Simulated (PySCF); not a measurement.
# C₅H₅F₄N: a tour of settings

Aim: see how C₅H₅F₄N (`[H]/N=C1/CC(F)(F)CC1(F)F`) answers to the choice of functional, basis, grid and SCF options, and what happens with inputs that are wrong on purpose.

The runs use PySCF 2.14.0, with density-fitted response routines of our own; the level of theory stands in each step. All values are computed, except where a source is named. Atoms count from 0, in the outputs and in this text.

## (1) The starting structure

15 atoms, charge 0, multiplicity 1; geometry from: GFN2-xTB.

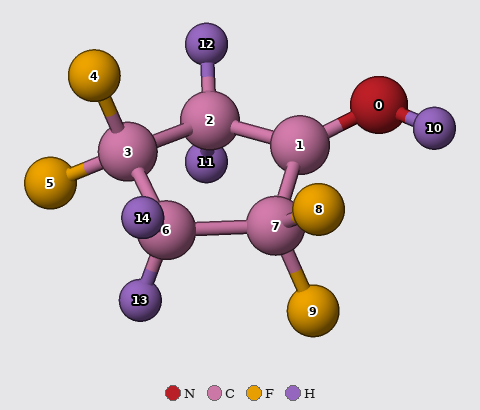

The starting geometry (nitrogen red, carbon pink, fluorine amber, hydrogen purple), atoms numbered; sticks join atoms by distance.

## (2) Shielding tensors: PBE0/pcSseg-1

Job settings and geometry (Å):

```
{"job": {"kind": "nmr", "xc": "PBE0", "basis": "pcSseg-1"}, "charge": 0, "multiplicity": 1}
N      1.576379     1.820315    -0.139539
C      0.745786     0.893347    -0.179720
C     -0.737012     1.086041    -0.234581
C     -1.330931    -0.196271     0.347368
F     -1.634799    -0.030556     1.663251
F     -2.511840    -0.517894    -0.242049
C     -0.295970    -1.314669     0.170511
C      1.023574    -0.623720    -0.155759
F      2.005494    -0.921798     0.735122
F      1.514098    -1.023927    -1.365670
H      2.555665     1.549036    -0.094688
H     -1.060230     1.189662    -1.273302
H     -1.050942     1.971711     0.315915
H     -0.594173    -1.966613    -0.651166
H     -0.209514    -1.906676     1.082394
```

With the program's defaults for keys left out, this is: GIAO PBE0/pcSseg-1 NMR shielding, non-relativistic, gas phase.

Run with:

```console
$ OMP_NUM_THREADS=1 python probes_run.py task.json out
```

This one command runs all jobs of the session in turn.

Output:

```text
coarse grid: 13936 points
cycle   1  E = -646.6627413101  dE =  1.679e+00  |g| = 1.047e+00  |ddm| = 3.571e+00
cycle   2  E = -646.3494938082  dE =  3.132e-01  |g| = 1.735e+00  |ddm| = 1.888e+00
cycle   3  E = -646.8457337556  dE = -4.962e-01  |g| = 1.920e-01  |ddm| = 1.300e+00
cycle   4  E = -646.8525662068  dE = -6.832e-03  |g| = 8.518e-02  |ddm| = 2.098e-01
cycle   5  E = -646.8540049440  dE = -1.439e-03  |g| = 2.162e-02  |ddm| = 8.300e-02
cycle   6  E = -646.8540987479  dE = -9.380e-05  |g| = 3.987e-03  |ddm| = 1.936e-02
cycle   7  E = -646.8541019429  dE = -3.195e-06  |g| = 8.380e-04  |ddm| = 4.030e-03
final grid: 140312 points
cycle   8  E = -646.9367981270  dE = -5.911e-05  |g| = 8.625e-03  |ddm| = 3.513e-02
cycle   9  E = -646.9367858496  dE =  1.228e-05  |g| = 1.245e-02  |ddm| = 1.570e-02
cycle  10  E = -646.9368132174  dE = -2.737e-05  |g| = 1.038e-03  |ddm| = 8.367e-03
cycle  11  E = -646.9368133818  dE = -1.644e-07  |g| = 3.937e-04  |ddm| = 1.103e-03
cycle  12  E = -646.9368134026  dE = -2.082e-08  |g| = 2.226e-04  |ddm| = 4.872e-04
cycle  13  E = -646.9368134132  dE = -1.057e-08  |g| = 2.414e-05  |ddm| = 2.017e-04
cycle  14  E = -646.9368134133  dE = -1.137e-10  |g| = 9.216e-06  |ddm| = 2.685e-05
converged SCF energy = -646.9368134133

GIAO shielding tensors (ppm)
atom      isotropic    diamagn.    paramagn.     s11        s22        s33       span
  0 N      -81.575     318.355    -399.931   -406.571    -99.383    261.227    667.799
  1 C        8.746     254.754    -246.009    -92.216     22.178     96.276    188.492
  2 C      137.690     249.478    -111.788    120.460    135.991    156.620     36.159
  3 C       57.037     242.608    -185.571     45.361     52.745     73.006     27.644
  4 F      271.247     473.054    -201.807    199.544    280.946    333.249    133.705
  5 F      279.081     471.306    -192.226    168.319    317.051    351.872    183.553
  6 C      134.416     251.693    -117.277    118.195    127.308    157.744     39.549
  7 C       63.426     244.354    -180.928     44.875     62.927     82.476     37.600
  8 F      290.427     472.727    -182.300    195.912    332.167    343.202    147.290
  9 F      275.195     473.135    -197.941    184.634    308.390    332.560    147.926
 10 H       19.980      31.517     -11.537     10.735     22.989     26.215     15.480
 11 H       28.301      28.851      -0.550     25.526     27.131     32.247      6.721
 12 H       28.413      28.653      -0.240     25.110     27.587     32.543      7.433
 13 H       28.569      29.166      -0.598     24.901     29.015     31.789      6.888
 14 H       28.440      28.784      -0.344     25.030     28.671     31.620      6.589
```

Wall time 55 s (1 thread, shared host).

Shifts follow as δ = σ(reference) − σ, with reference shieldings (ppm) from runs at the same level and on the same kind of geometry: 1H TMS 31.72, 13C TMS 186.9, 19F CFCl3 170.9, 15N NH3 267.7. The references are single molecules in the gas phase, so shifts against H2O, NH3 or PH3 are not on the usual liquid scales. Atoms listed in one row are averaged.

```csv
atoms,environment,σ (ppm),δ (ppm),δ scaled to CDCl3
C1,C=N carbon,8.7,178.2,172.0
C3,fully substituted sp3 carbon bonded to 2 F,57.0,129.9,124.9
C7,fully substituted sp3 carbon bonded to 2 F,63.4,123.5,118.6
C6,sp3 CH2 in a ring,134.4,52.5,49.3
C2,sp3 CH2 in a ring,137.7,49.2,46.1
H10,hydrogen on an imine nitrogen,19.98,11.74,–
"H11, H12",hydrogen on an sp3 CH2 in a ring,28.36,3.36,3.27
"H13, H14",hydrogen on an sp3 CH2 in a ring,28.50,3.21,3.13
N0,imine nitrogen,-81.6,349.3,–
"F4, F5",fluorine of a CF2 group,275.2,-104.2,–
"F8, F9",fluorine of a CF2 group,282.8,-111.9,–
```

The scaled column applies a straight-line fit of computed shieldings to shifts measured in CDCl3, and one for carbons that bear F (root-mean-square error 0.16 ppm for H, 1.9 ppm for C).

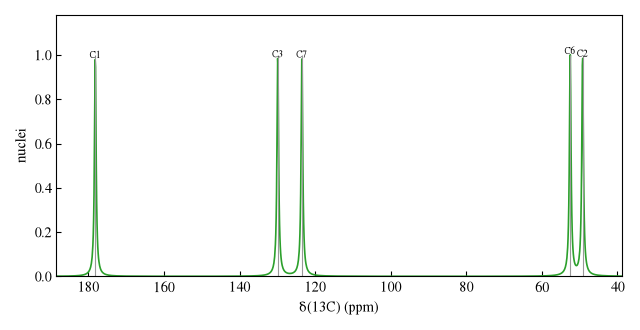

13C lines at the computed shifts, without couplings. Lines are broadened to a width of 0.52 ppm (Lorentzian).

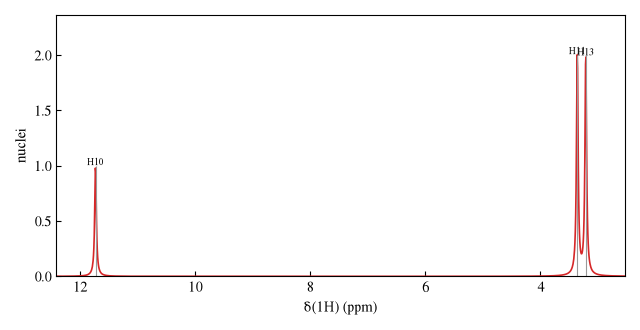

1H lines at the computed shifts, without couplings. Lines are broadened to a width of 0.03 ppm (Lorentzian).

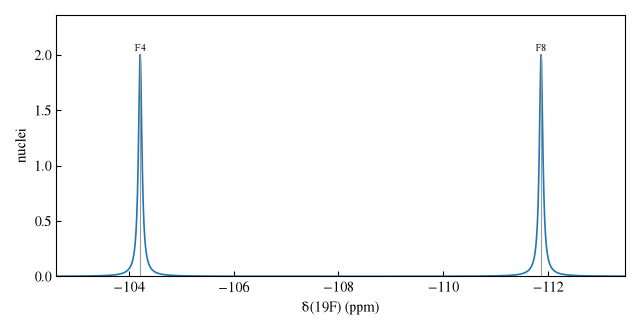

19F lines at the computed shifts, without couplings. Lines are broadened to a width of 0.08 ppm (Lorentzian).

The run also stored atomic charges by several schemes (e):

```csv
atoms,Mulliken,IAO,Hirshfeld,ESP fit
N0,-0.30,-0.40,-0.21,-0.69
C1,-0.04,0.15,0.07,0.42
C2,-0.11,-0.33,-0.09,-0.43
C3,0.42,0.57,0.19,0.48
"F4, F5",-0.29,-0.30,-0.10,-0.23
C6,-0.17,-0.35,-0.11,-0.34
C7,0.50,0.53,0.18,0.47
"F8, F9",-0.29,-0.30,-0.10,-0.25
```

ESP fit charges:

N0 -0.69; C1 0.42; C2 -0.43; C3 0.48; F4 -0.22; F5 -0.23; C6 -0.34; C7 0.47; F8 -0.25; F9 -0.25; H10 0.37; H11 0.17; H12 0.19; H13 0.15; H14 0.15

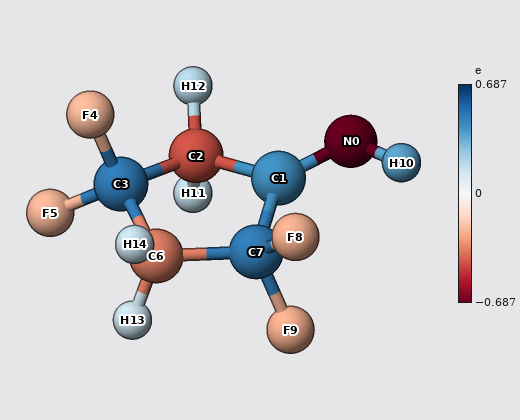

ESP fit charges, as colours on the atoms.

Mayer bond orders: N0–C1 2.12, C1–C2 0.95, C2–C3 0.99, C3–F4 0.95, C3–F5 0.93, C3–C6 0.99, C6–C7 0.98, C7–F8 0.94, C7–F9 0.93, C7–C1 0.90.

Ring of atoms C1, C2, C3, C6, C7: NICS(0) 0.3, NICS(1) -1.7, NICS(1)zz 0.4 ppm.

## (3) TDDFT and polarisability: PBE0/def2-SVPD

Settings changed since step 2:

```diff
@@ -1,2 +1,2 @@
-{"job": {"kind": "nmr", "xc": "PBE0", "basis": "pcSseg-1"}, "charge": 0, "multiplicity": 1}
+{"job": {"kind": "uv", "xc": "PBE0", "basis": "def2-SVPD", "nstates": 6, "ntriplets": 2}, "charge": 0, "multiplicity": 1}
 N      1.576379     1.820315    -0.139539
```

Method: TDDFT PBE0/def2-SVPD, vertical, gas phase, core orbitals frozen in the response.

Output:

```text
coarse grid: 13936 points
cycle   1  E = -646.2921778724  dE =  1.597e+00  |g| = 9.814e-01  |ddm| = 6.420e+00
cycle   2  E = -646.0002870951  dE =  2.919e-01  |g| = 1.627e+00  |ddm| = 4.613e+00
cycle   3  E = -646.4624451363  dE = -4.622e-01  |g| = 1.881e-01  |ddm| = 3.673e+00
cycle   4  E = -646.4693930242  dE = -6.948e-03  |g| = 7.639e-02  |ddm| = 6.550e-01
cycle   5  E = -646.4705634565  dE = -1.170e-03  |g| = 2.102e-02  |ddm| = 2.894e-01
cycle   6  E = -646.4706544879  dE = -9.103e-05  |g| = 3.887e-03  |ddm| = 5.964e-02
cycle   7  E = -646.4706576970  dE = -3.209e-06  |g| = 7.198e-04  |ddm| = 1.064e-02
final grid: 140312 points
cycle   8  E = -646.5541441550  dE = -4.980e-05  |g| = 8.939e-03  |ddm| = 1.510e-01
cycle   9  E = -646.5541292576  dE =  1.490e-05  |g| = 1.299e-02  |ddm| = 4.473e-02
cycle  10  E = -646.5541604865  dE = -3.123e-05  |g| = 9.519e-04  |ddm| = 2.115e-02
cycle  11  E = -646.5541606409  dE = -1.544e-07  |g| = 3.437e-04  |ddm| = 3.821e-03
cycle  12  E = -646.5541606577  dE = -1.679e-08  |g| = 1.994e-04  |ddm| = 1.588e-03
cycle  13  E = -646.5541606664  dE = -8.765e-09  |g| = 2.260e-05  |ddm| = 5.605e-04
cycle  14  E = -646.5541606665  dE = -1.082e-10  |g| = 8.843e-06  |ddm| = 7.827e-05
converged SCF energy = -646.5541606665

Static polarisability (au): isotropic 65.750, principal 55.286 65.157 76.808

Singlet excitations
state   eV       nm        f      main configurations
  1   4.7259    262.4   0.00191   H->L 0.99
  2   7.2136    171.9   0.01385   H-2->L 0.67, H-1->L 0.32
  3   7.6411    162.3   0.01705   H->L+1 0.86, H->L+2 0.08
  4   7.7502    160.0   0.13646   H-1->L 0.55, H-2->L 0.26, H-3->L 0.09
  5   8.0509    154.0   0.01256   H-3->L 0.80
  6   8.2604    150.1   0.01424   H->L+2 0.68, H->L+4 0.12, H->L+1 0.08

Triplet excitations (Tamm-Dancoff, eV): 3.9283 4.8858
```

It took 99 s on 1 thread, shared host.

Frontier orbitals and where they lie:

```csv
orbital,eV,atoms
HOMO−3,-11.17,"F8 20 %, F9 14 %, C6 14 %"
HOMO−2,-10.14,"F5 17 %, C6 14 %, C3 13 %"
HOMO−1,-9.79,"N0 36 %, C1 22 %, C2 10 %"
HOMO,-8.17,"N0 54 %, C1 13 %, C7 9 %"
LUMO,-1.50,"C1 31 %, N0 31 %, C2 7 %"
LUMO+1,0.64,"C6 12 %, C2 10 %, C1 10 %"
LUMO+2,1.16,"F8 11 %, F5 10 %, H10 10 %"
```

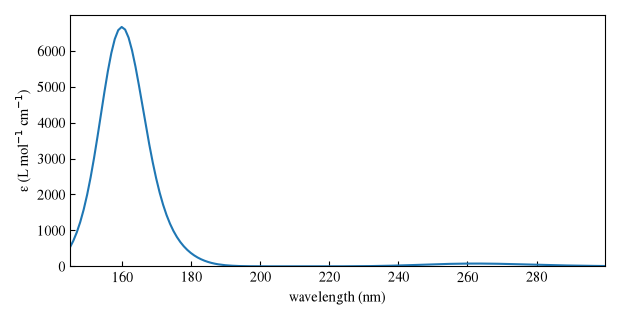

Absorption spectrum: each of the 6 states is a Gaussian band of 0.4 eV half-width at 1/e. Beyond the last state computed it falls off for lack of states.

Further results of this job:

```csv
property,computed
dipole moment (D),0.87
polarisability (Å³),9.74
HOMO–LUMO gap (eV),6.66
−ε(HOMO) (eV),8.17
```

## (4) NMR shieldings: B3LYP/6-31++G**

Settings changed since step 3:

```diff
@@ -1,2 +1,2 @@
-{"job": {"kind": "uv", "xc": "PBE0", "basis": "def2-SVPD", "nstates": 6, "ntriplets": 2}, "charge": 0, "multiplicity": 1}
+{"job": {"kind": "nmr", "xc": "B3LYP", "basis": "6-31++G**", "pop": true, "scf": {"level_shift": 0.1}, "grid": 4}, "charge": 0, "multiplicity": 1}
 N      1.576379     1.820315    -0.139539
```

Level: GIAO B3LYP/6-31++G** NMR shielding, non-relativistic, gas phase.

Output:

```text
final grid: 364800 points
cycle   1  E = -647.4542646168  dE =  1.685e+00  |g| = 1.089e+00  |ddm| = 5.704e+00
cycle   2  E = -647.2103543599  dE =  2.439e-01  |g| = 1.659e+00  |ddm| = 5.066e+00
cycle   3  E = -647.6748142967  dE = -4.645e-01  |g| = 1.803e-01  |ddm| = 2.332e+00
cycle   4  E = -647.6810326522  dE = -6.218e-03  |g| = 4.613e-02  |ddm| = 4.041e-01
cycle   5  E = -647.6814985172  dE = -4.659e-04  |g| = 9.527e-03  |ddm| = 1.270e-01
cycle   6  E = -647.6815132901  dE = -1.477e-05  |g| = 4.938e-03  |ddm| = 2.711e-02
cycle   7  E = -647.6815173129  dE = -4.023e-06  |g| = 1.219e-03  |ddm| = 1.083e-02
cycle   8  E = -647.6815176075  dE = -2.946e-07  |g| = 3.103e-04  |ddm| = 4.707e-03
cycle   9  E = -647.6815176247  dE = -1.727e-08  |g| = 8.377e-05  |ddm| = 7.558e-04
cycle  10  E = -647.6815176258  dE = -1.091e-09  |g| = 2.879e-05  |ddm| = 1.803e-04
cycle  11  E = -647.6815176260  dE = -1.437e-10  |g| = 4.797e-06  |ddm| = 1.035e-04
level shift removed, Fock matrix diagonalised once more
converged SCF energy = -647.6815176260

GIAO shielding tensors (ppm)
atom      isotropic    diamagn.    paramagn.     s11        s22        s33       span
  0 N      -36.681     309.031    -345.712   -318.402    -56.148    264.508    582.909
  1 C       26.416     254.869    -228.453    -61.960     33.260    107.949    169.909
  2 C      146.294     258.817    -112.523    128.005    145.110    165.766     37.762
  3 C       68.566     239.946    -171.380     57.794     63.555     84.349     26.556
  4 F      283.602     464.751    -181.149    210.537    299.097    341.171    130.634
  5 F      287.948     465.289    -177.340    179.961    332.851    351.033    171.072
  6 C      143.955     256.865    -112.911    127.012    137.661    167.191     40.179
  7 C       75.016     241.793    -166.777     56.451     74.923     93.675     37.223
  8 F      296.975     462.256    -165.281    203.465    336.160    351.300    147.835
  9 F      281.305     463.756    -182.451    194.553    307.249    342.112    147.559
 10 H       20.383      26.921      -6.539     11.485     23.479     26.184     14.699
 11 H       28.485      30.598      -2.113     25.741     27.588     32.127      6.386
 12 H       28.709      30.988      -2.279     25.601     28.056     32.470      6.869
 13 H       28.789      29.770      -0.981     25.299     29.469     31.598      6.299
 14 H       28.743      29.462      -0.718     25.531     29.174     31.525      5.993
```

Wall time 2.2 min (1 thread, shared host).

In short: δ C1 168.0, C3 125.8, C7 119.4, C6 50.5, H10 11.59, H11 3.37 ppm (means over like atoms).

## (5) Shielding tensors: PBE0/pcSseg-1

Settings changed since step 4:

```diff
@@ -1,4 +1,4 @@
-{"job": {"kind": "nmr", "xc": "B3LYP", "basis": "6-31++G**", "pop": true, "scf": {"level_shift": 0.1}, "grid": 4}, "charge": 0, "multiplicity": 1}
+{"job": {"kind": "nmr", "xc": "PBE0", "basis": "pcSseg-1", "pop": false, "scf": {"max_cycle": 60}}, "charge": 0, "multiplicity": 1}
 N      1.576379     1.820315    -0.139539
-C      0.745786     0.893347    -0.179720
+C     -0.084807    -0.033621    -0.219901
 C     -0.737012     1.086041    -0.234581
```

Level: GIAO PBE0/pcSseg-1 NMR shielding, non-relativistic, gas phase.

Output:

```text
final grid: 140312 points
cycle   1  E = -646.1197134141  dE =  3.113e+00  |g| = 1.059e+00  |ddm| = 4.088e+00
cycle   2  E = -645.8592916994  dE =  2.604e-01  |g| = 1.671e+00  |ddm| = 2.702e+00
cycle   3  E = -646.3257154211  dE = -4.664e-01  |g| = 1.589e-01  |ddm| = 1.716e+00
cycle   4  E = -646.3296503849  dE = -3.935e-03  |g| = 8.962e-02  |ddm| = 2.495e-01
cycle   5  E = -646.3313926997  dE = -1.742e-03  |g| = 1.407e-02  |ddm| = 1.213e-01
cycle   6  E = -646.3314543215  dE = -6.162e-05  |g| = 9.380e-03  |ddm| = 3.495e-02
cycle   7  E = -646.3314796187  dE = -2.530e-05  |g| = 2.481e-03  |ddm| = 1.577e-02
cycle   8  E = -646.3314849805  dE = -5.362e-06  |g| = 1.578e-03  |ddm| = 9.517e-03
cycle   9  E = -646.3314878283  dE = -2.848e-06  |g| = 7.311e-04  |ddm| = 6.539e-03
cycle  10  E = -646.3314899095  dE = -2.081e-06  |g| = 4.742e-04  |ddm| = 5.058e-03
cycle  11  E = -646.3314916220  dE = -1.712e-06  |g| = 4.337e-04  |ddm| = 4.284e-03
cycle  12  E = -646.3314947350  dE = -3.113e-06  |g| = 3.726e-04  |ddm| = 8.701e-03
cycle  13  E = -646.3315000413  dE = -5.306e-06  |g| = 2.294e-04  |ddm| = 2.313e-02
cycle  14  E = -646.3315010945  dE = -1.053e-06  |g| = 1.185e-04  |ddm| = 1.278e-02
cycle  15  E = -646.3315011532  dE = -5.874e-08  |g| = 4.317e-05  |ddm| = 2.562e-03
cycle  16  E = -646.3315011590  dE = -5.811e-09  |g| = 2.149e-05  |ddm| = 9.059e-04
cycle  17  E = -646.3315011593  dE = -2.472e-10  |g| = 8.938e-06  |ddm| = 1.634e-04
converged SCF energy = -646.3315011593

GIAO shielding tensors (ppm)
atom      isotropic    diamagn.    paramagn.     s11        s22        s33       span
  0 N     1646.303     319.746    1326.557  -2585.638    271.067   7253.481   9839.120
  1 C      144.689     262.845    -118.157      0.610    175.539    257.917    257.307
  2 C      189.312     246.306     -56.994     95.716    195.640    276.579    180.863
  3 C       97.096     242.335    -145.239     66.480     84.940    139.868     73.389
  4 F      266.204     471.666    -205.462     95.925    314.025    388.663    292.738
  5 F      241.126     472.320    -231.194     80.652    272.301    370.424    289.773
  6 C      137.865     253.093    -115.228     87.246    127.763    198.586    111.340
  7 C      103.580     244.003    -140.424     24.609    124.082    162.049    137.440
  8 F      299.216     475.945    -176.729    152.068    280.001    465.579    313.511
  9 F      279.609     475.427    -195.818     61.509    295.144    482.173    420.664
 10 H      143.751      30.631     113.120     25.236     30.776    375.241    350.004
 11 H       32.312      28.360       3.953     26.042     28.761     42.135     16.093
 12 H       33.850      28.655       5.195     26.485     35.649     39.416     12.931
 13 H       28.145      28.393      -0.248     21.814     26.009     36.610     14.796
 14 H       26.513      27.957      -1.444     22.196     24.084     33.261     11.065
```

Wall time 66 s (1 thread, shared host).

A normal end doesn't make this result sound: one atom of the first bond was moved so that the bond is 2.0 times as long. Its HOMO lies at -6.76 eV, against -8.08 eV in step 2 (PBE0/pcSseg-1).

## (6) TDDFT and polarisability: wB97X-D/pcSseg-0

Job settings and geometry (Å):

```
{"job": {"kind": "uv", "xc": "wB97X-D", "basis": "pcSseg-0", "nstates": 6, "ntriplets": 0, "tda": false, "grid": 0, "scf": {"max_cycle": 79}}, "charge": 0, "multiplicity": 1}
N      1.734017     2.002347    -0.153493
C      0.820365     0.982682    -0.197692
C     -0.810713     1.194645    -0.258039
C     -1.464024    -0.215898     0.382105
F     -1.798279    -0.033612     1.829576
F     -2.763024    -0.569683    -0.266254
C     -0.325567    -1.446136     0.187562
C      1.125931    -0.686092    -0.171335
F      2.206043    -1.013978     0.808634
F      1.665508    -1.126320    -1.502237
H      2.811232     1.703940    -0.104157
H     -1.166253     1.308628    -1.400632
H     -1.156036     2.168882     0.347507
H     -0.653590    -2.163274    -0.716283
H     -0.230465    -2.097344     1.190633
```

Level: TDDFT wB97X-D/pcSseg-0, vertical, gas phase, core orbitals frozen in the response.

Output:

```text
final grid: 13936 points
cycle   1  E = -645.5913821153  dE =  8.818e-02  |g| = 1.271e+00  |ddm| = 3.792e+00
cycle   2  E = -645.1246494926  dE =  4.667e-01  |g| = 2.171e+00  |ddm| = 3.284e+00
cycle   3  E = -645.9822225451  dE = -8.576e-01  |g| = 1.387e-01  |ddm| = 1.987e+00
cycle   4  E = -645.9839942768  dE = -1.772e-03  |g| = 1.142e-01  |ddm| = 1.962e-01
cycle   5  E = -645.9869009118  dE = -2.907e-03  |g| = 8.807e-03  |ddm| = 1.276e-01
cycle   6  E = -645.9869466748  dE = -4.576e-05  |g| = 4.875e-03  |ddm| = 2.625e-02
cycle   7  E = -645.9869551377  dE = -8.463e-06  |g| = 1.530e-03  |ddm| = 1.071e-02
cycle   8  E = -645.9869559265  dE = -7.888e-07  |g| = 8.050e-04  |ddm| = 3.368e-03
cycle   9  E = -645.9869560957  dE = -1.692e-07  |g| = 1.963e-04  |ddm| = 1.439e-03
cycle  10  E = -645.9869561090  dE = -1.333e-08  |g| = 7.400e-05  |ddm| = 3.790e-04
cycle  11  E = -645.9869561119  dE = -2.851e-09  |g| = 1.777e-05  |ddm| = 2.168e-04
cycle  12  E = -645.9869561121  dE = -2.085e-10  |g| = 8.423e-06  |ddm| = 4.403e-05
converged SCF energy = -645.9869561121

Static polarisability (au): isotropic 63.239, principal 49.639 61.867 78.211

Singlet excitations
state   eV       nm        f      main configurations
  1   4.1160    301.2   0.00299   H->L 0.97
  2   7.0419    176.1   0.04935   H-1->L 0.46, H-2->L 0.31, H-3->L 0.12
  3   7.1368    173.7   0.09481   H-1->L 0.43, H-2->L 0.26, H-3->L 0.17
  4   7.4438    166.6   0.00719   H-3->L 0.41, H-2->L 0.36
  5   8.0844    153.4   0.00122   H->L+2 0.25, H-7->L 0.18, H-8->L 0.11
  6   8.0941    153.2   0.00608   H->L+2 0.27, H-5->L 0.22, H-7->L 0.15
```

Run time: 21 s. Hardware: 1 thread, shared host.

A normal end doesn't make this result sound: all coordinates were scaled by 1.1; grid level 0 is too coarse. Its HOMO lies at -10.16 eV, against -8.17 eV in step 3 (PBE0/def2-SVPD), a different level, so the two don't compare directly.

## (7) Comparing the runs: NMR shifts

Shifts (ppm) of some atoms, chosen among heavy atoms and hydrogens apart, means over like atoms, with basis size and wall time:

```csv
run,C1,C7,H10,H11,N0,F4,F8,functions,time
PBE0/pcSseg-1,178.2,123.5,11.74,3.36,349.3,-104.2,-111.9,195,55 s
B3LYP/6-31++G**,168.0,119.4,11.59,3.37,306.6,-98.9,-102.3,210,2.2 min
```

## (8) Outcome

| quantity | value |
| --- | --- |
| 13C shifts against TMS (PBE0/pcSseg-1) | 178.2, 129.9, 123.5, 52.5, 49.2 ppm |
| 1H shifts against TMS (PBE0/pcSseg-1) | 11.74, 3.36, 3.21 ppm |
| 15N shifts against NH3 (PBE0/pcSseg-1) | 349.3 ppm |
| 19F shifts against CFCl3 (PBE0/pcSseg-1) | -104.2, -111.9 ppm |
| lowest singlet (PBE0/def2-SVPD) | 4.73 eV (262 nm), f = 0.002 |
| brightest single state of those computed | state 4, 7.75 eV, f = 0.136 |
| lowest triplet | 3.93 eV |
| range of the shift of N0 | 306.6 to 349.3 ppm |
| property runs in this session | 5, of which 0 failed and 2 gave unsound results |

What this shows: Single values in the summary come from the first run of each kind that ended normally (PBE0/pcSseg-1; PBE0/def2-SVPD), which need not be the best level. At PBE0/pcSseg-1: The largest span, 668 ppm, is at N0, where the paramagnetic term is -400 ppm. The lowest singlet, at 4.73 eV, is HOMO→LUMO 0.99 and is weak; of the 6 states computed, the strongest absorption comes from state 4 at 7.75 eV. The lowest triplet lies 0.80 eV below the lowest singlet (triplets in Tamm-Dancoff, singlets in full TDDFT). In ppm, N0 moves most: its shift spreads over 42.7 ppm, from 306.6 (B3LYP/6-31++G**) to 349.3 (PBE0/pcSseg-1).
